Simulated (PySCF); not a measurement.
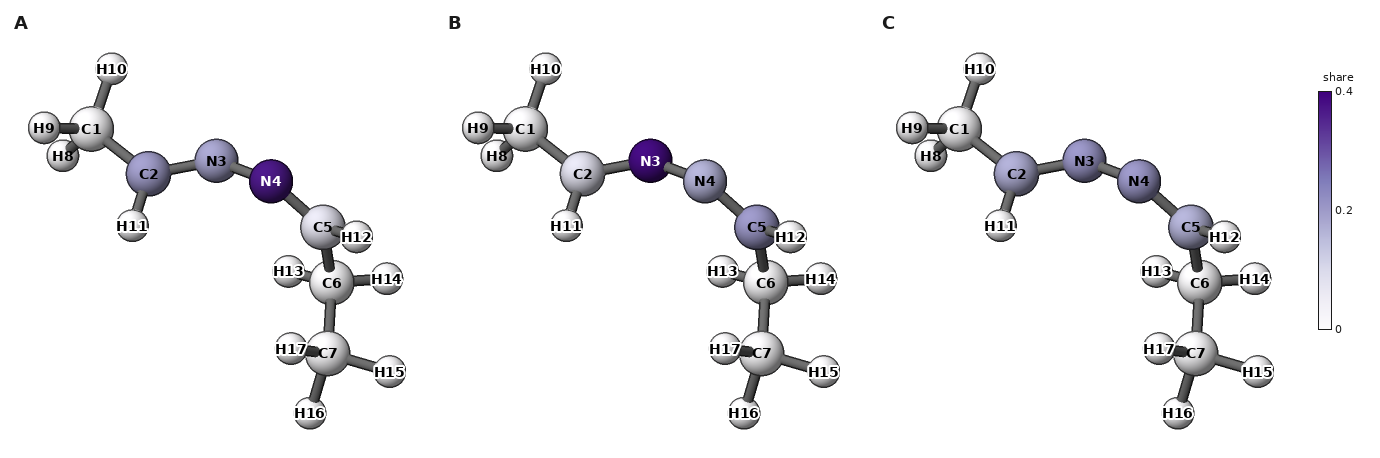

Each panel colours the atoms by their Löwdin share in one orbital (up to four of the largest shares; other atoms are shown as zero). Geometry: a distorted geometry made from a computed GFN2-xTB structure, not a minimum. Computed with B3LYP/def2-SVPD (PySCF 2.14.0).

Question: The panels show the HOMO−1, HOMO, LUMO, in some order. Which is which?

Answer: A: HOMO−1, −6.52 eV; N4 0.37, C2 0.19, N3 0.18, C5 0.07
B: HOMO, −6.15 eV; N3 0.38, C5 0.20, N4 0.17, C2 0.08
C: LUMO, −0.42 eV; N3 0.21, N4 0.21, C2 0.17, C5 0.17

The TDDFT B3LYP/def2-SVPD run behind this (17 atoms in its input) took 37 s (wall time) on one thread of Arm Neoverse V1, with a peak memory of 0.83 GiB. The host was shared, so the time is rough.
